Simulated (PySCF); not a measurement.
# CH4O (methanol): CCSDTQ/STO-3G

Aim: the energy change on altering one bond length of CH4O (methanol) at CCSDTQ/STO-3G, from 2 runs. The job is set up through a Python script.

The calculation is run with PySCF 2.14.0.

8 further runs of the same task are left out: 8 set aside as unsound or not needed.

**1. The system as given**

The species is CH4O (6 atoms), meant as a singlet with charge 0. SMILES: `CO`. The coordinates come from a PBE0-D4/def2-TZVP relaxation.

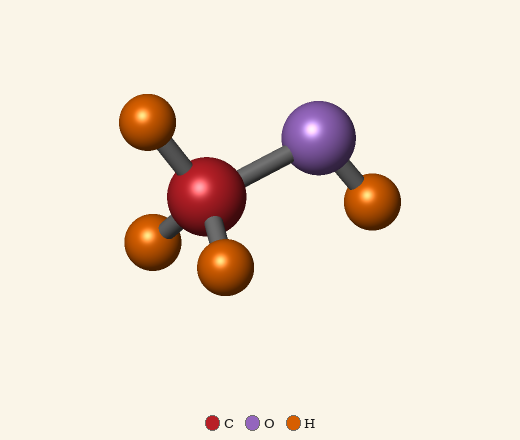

Viewed from a chosen angle; carbon red, oxygen purple, hydrogen orange.

**2. A single-point energy at CCSDTQ/STO-3G**

input.xyz

```xyz
6

C     -0.088400    -0.207400    -0.275700
O     -0.165000     0.316500     1.030100
H     -0.864700    -0.968400    -0.360900
H      0.878800    -0.683600    -0.479200
H     -0.272700     0.554400    -1.043400
H      0.512100     0.988500     1.129100
```

input.py

```python
from pyscf import gto, cc

system = gto.Mole()
system.atom = 'input.xyz'
system.max_memory = 1860
system.basis = 'sto-3g'
system.spin = 0
system.verbose = 4
system.build()

hf = system.RHF()
hf.conv_tol = 1e-10
hf.kernel()
if not hf.converged:
    hf = hf.newton().run(hf.mo_coeff, hf.mo_occ)

mycc = cc.CCSDTQ(hf, frozen=2)
mycc.kernel()
etot = mycc.e_tot
print('Final energy', etot)
```

Started as:

```sh
$ OMP_NUM_THREADS=1 python input.py
```

Output:

```text
PySCF version 2.14.0

[INPUT] num. atoms = 6
[INPUT] num. electrons = 18
[INPUT] charge = 0
[INPUT] spin (= nelec alpha-beta = 2S) = 0
[INPUT] symmetry False subgroup None
[INPUT] Mole.unit = angstrom
[INPUT] Symbol           X                Y                Z      unit          X                Y                Z       unit  Magmom
[INPUT]  1 C     -0.088400000000  -0.207400000000  -0.275700000000 AA   -0.167051789412  -0.391929198235  -0.520997492543 Bohr   0.0
[INPUT]  2 O     -0.165000000000   0.316500000000   1.030100000000 AA   -0.311804810553   0.598098318425   1.946606880914 Bohr   0.0
[INPUT]  3 H     -0.864700000000  -0.968400000000  -0.360900000000 AA   -1.634046179911  -1.830010779029  -0.682002158356 Bohr   0.0
[INPUT]  4 H      0.878800000000  -0.683600000000  -0.479200000000 AA    1.660691318268  -1.291816778753  -0.905556758892 Bohr   0.0
[INPUT]  5 H     -0.272700000000   0.554400000000  -1.043400000000 AA   -0.515328314169   1.047664163459  -1.971740238371 Bohr   0.0
[INPUT]  6 H      0.512100000000   0.988500000000   1.129100000000 AA    0.967728748390   1.867994274133   2.133689767246 Bohr   0.0

nuclear repulsion = 40.4580026256667
number of shells = 10
number of NR pGTOs = 42
number of NR cGTOs = 14
basis = sto-3g
ecp = {}

******** <class 'pyscf.scf.hf.RHF'> ********
method = RHF
initial guess = minao
damping factor = 0
level_shift factor = 0
DIIS = <class 'pyscf.scf.diis.CDIIS'>
diis_start_cycle = 1
diis_space = 8
diis_damp = 0
SCF conv_tol = 1e-10
SCF conv_tol_grad = None
SCF max_cycles = 50
direct_scf = True
direct_scf_tol = 1e-13
Set gradient conv threshold to 1e-05
Initial guess from minao.
init E= -113.604230843475
  HOMO = -0.300468547503831  LUMO = 0.407319950333162  gap/eV = 19.25991
cycle= 1 E= -113.490955302078  delta_E= 0.113  |g|= 0.391  |ddm|= 2.66
  HOMO = -0.247727431065628  LUMO = 0.614290210223776  gap/eV = 23.45669
cycle= 2 E= -113.54431461615  delta_E= -0.0534  |g|= 0.088  |ddm|= 0.606
  HOMO = -0.350525738223234  LUMO = 0.592060924690835  gap/eV = 25.64909
cycle= 3 E= -113.546655945793  delta_E= -0.00234  |g|= 0.0161  |ddm|= 0.116
  HOMO = -0.356584100709642  LUMO = 0.588486737767156  gap/eV = 25.71669
cycle= 4 E= -113.546794187791  delta_E= -0.000138  |g|= 0.00237  |ddm|= 0.0352
  HOMO = -0.355578481161285  LUMO = 0.589601612813961  gap/eV = 25.71966
cycle= 5 E= -113.546796966229  delta_E= -2.78e-06  |g|= 0.000475  |ddm|= 0.00483
  HOMO = -0.355779729559511  LUMO = 0.589416459590612  gap/eV = 25.72010
cycle= 6 E= -113.546797109127  delta_E= -1.43e-07  |g|= 4.43e-05  |ddm|= 0.00126
  HOMO = -0.355786327098781  LUMO = 0.589426108262322  gap/eV = 25.72054
cycle= 7 E= -113.546797110333  delta_E= -1.21e-09  |g|= 8.07e-06  |ddm|= 0.000107
  HOMO = -0.355786585623103  LUMO = 0.589423330280925  gap/eV = 25.72047
cycle= 8 E= -113.546797110373  delta_E= -3.94e-11  |g|= 1.6e-06  |ddm|= 1.95e-05
  HOMO = -0.355786741082895  LUMO = 0.589423750878281  gap/eV = 25.72049
Extra cycle  E= -113.546797110374  delta_E= -1.62e-12  |g|= 6.64e-07  |ddm|= 3.19e-06
converged SCF energy = -113.546797110374

******** <class 'pyscf.cc.rccsdtq.RCCSDTQ'> ********
RCCSDTQ nocc = 7, nmo = 12
Allocating only the i<=j<=k<=l part of the T4 amplitude in memory
frozen orbitals 2
max_cycle = 50
conv_tol = 1e-07
conv_tol_normt = 1e-06
diis with the T4 amplitude
diis_space = 6
diis_start_cycle = 0
diis_start_energy_diff = 1e+09
einsum_backend: numpy
_make_eris_incore_RCCSDTQ
blksize  4
Approximate memory usage estimate
    Symmetrized T4 memory     820 KB
    ERIs memory               162 KB
    T1-ERIs memory            162 KB
    Intermediates memory      479 KB
Init t2, MP2 energy = -113.633406584133  E_corr(MP2) -0.086609473759
Init E_corr(RCCSDTQ) = -0.0866094737589175
cycle =  1  E_corr(RCCSDTQ) = -0.107028980649  dE = -2.041950688999e-02  norm(d tamps) = 5.22571919e-02
cycle =  2  E_corr(RCCSDTQ) = -0.114110836688  dE = -7.081856039363e-03  norm(d tamps) = 1.96118380e-02
cycle =  3  E_corr(RCCSDTQ) = -0.117610684322  dE = -3.499847633383e-03  norm(d tamps) = 8.35609562e-03
cycle =  4  E_corr(RCCSDTQ) = -0.118238872505  dE = -6.281881831729e-04  norm(d tamps) = 2.97331657e-03
cycle =  5  E_corr(RCCSDTQ) = -0.118248643177  dE = -9.770672431922e-06  norm(d tamps) = 7.45229718e-04
cycle =  6  E_corr(RCCSDTQ) = -0.118243994672  dE =  4.648505591939e-06  norm(d tamps) = 2.82063288e-04
cycle =  7  E_corr(RCCSDTQ) = -0.118242521502  dE =  1.473169537358e-06  norm(d tamps) = 7.16566789e-05
cycle =  8  E_corr(RCCSDTQ) = -0.118242111997  dE =  4.095048382335e-07  norm(d tamps) = 2.70114296e-05
cycle =  9  E_corr(RCCSDTQ) = -0.118241623734  dE =  4.882630439268e-07  norm(d tamps) = 1.12044008e-05
cycle = 10  E_corr(RCCSDTQ) = -0.118241771467  dE = -1.477327144367e-07  norm(d tamps) = 3.17111575e-06
cycle = 11  E_corr(RCCSDTQ) = -0.118241868315  dE = -9.684831799028e-08  norm(d tamps) = 1.40070704e-06
cycle = 12  E_corr(RCCSDTQ) = -0.118241961430  dE = -9.311518965605e-08  norm(d tamps) = 5.85344985e-07
RCCSDTQ converged
E(RCCSDTQ) = -113.6650390718046   E_corr = -0.1182419614304727
E_corr(same-spin) = -0.00686778032716258
E_corr(oppo-spin) = -0.11137418110331
Final energy -113.66503907180464
```

Wall time 10 s (1 thread of Arm Neoverse V2, shared host); peak memory 0.14 GiB.

**3. The distorted shape at the same level**

input.py

```python
from pyscf import gto, scf, cc

molecule = gto.M(
    atom='''
C       -0.050100      -0.469353      -0.928608
O       -0.165000       0.316500       1.030100
H       -0.826400      -1.230353      -1.013808
H        0.917100      -0.945553      -1.132108
H       -0.234400       0.292447      -1.696308
H        0.512100       0.988500       1.129100
''',
    basis='sto-3g',
    max_memory=1860,
    verbose=3,
)

myscf = scf.RHF(molecule)
myscf.conv_tol = 1e-10
myscf.kernel()
if not myscf.converged:
    myscf = myscf.newton().run(myscf.mo_coeff, myscf.mo_occ)

mycc = cc.CCSDTQ(myscf, frozen=2)
mycc.kernel()
e_tot = mycc.e_tot
print('E = %.10f Eh' % e_tot)
```

Started as:

```sh
$ OMP_NUM_THREADS=1 python input.py
```

Output:

```text
converged SCF energy = -113.361211187815
_make_eris_incore_RCCSDTQ
RCCSDTQ converged
E(RCCSDTQ) = -113.5613628044789   E_corr = -0.2001516166638932
E_corr(same-spin) = -0.00346540416373848
E_corr(oppo-spin) = -0.196686212500155
E = -113.5613628045 Eh
```

Wall time 14 s (1 thread of Arm Neoverse V2, shared host); peak memory 0.13 GiB.

**4. What came out**

Level: CCSDTQ/STO-3G, 2 core orbitals frozen.

```
                                                         quantity          value
                                        first shape: total energy  -113.66504 Eh
                first shape: dipole moment (Hartree–Fock density)         1.48 D
                 first shape: HOMO energy (Hartree–Fock orbitals)       -9.68 eV
                 first shape: LUMO energy (Hartree–Fock orbitals)       16.04 eV
               first shape: HOMO–LUMO gap (Hartree–Fock orbitals)       25.72 eV
         first shape: correlation energy (2 core orbitals frozen)     -118.2 mEh
                                       first shape: T1 diagnostic          0.005
                                    distorted shape: total energy  -113.56136 Eh
            distorted shape: dipole moment (Hartree–Fock density)         1.54 D
             distorted shape: HOMO energy (Hartree–Fock orbitals)       -8.29 eV
             distorted shape: LUMO energy (Hartree–Fock orbitals)        5.64 eV
           distorted shape: HOMO–LUMO gap (Hartree–Fock orbitals)       13.93 eV
     distorted shape: correlation energy (2 core orbitals frozen)     -200.2 mEh
                                   distorted shape: T1 diagnostic          0.015
energy change with the C1–O2 bond stretched from 1.409 to 2.114 Å       2.821 eV
```

With the C1–O2 bond stretched from 1.409 to 2.114 Å the energy rises by 2.82 eV (272 kJ/mol). The first shape isn't relaxed at this level, so the change isn't measured from a minimum. The minimal basis adds a large error of its own.
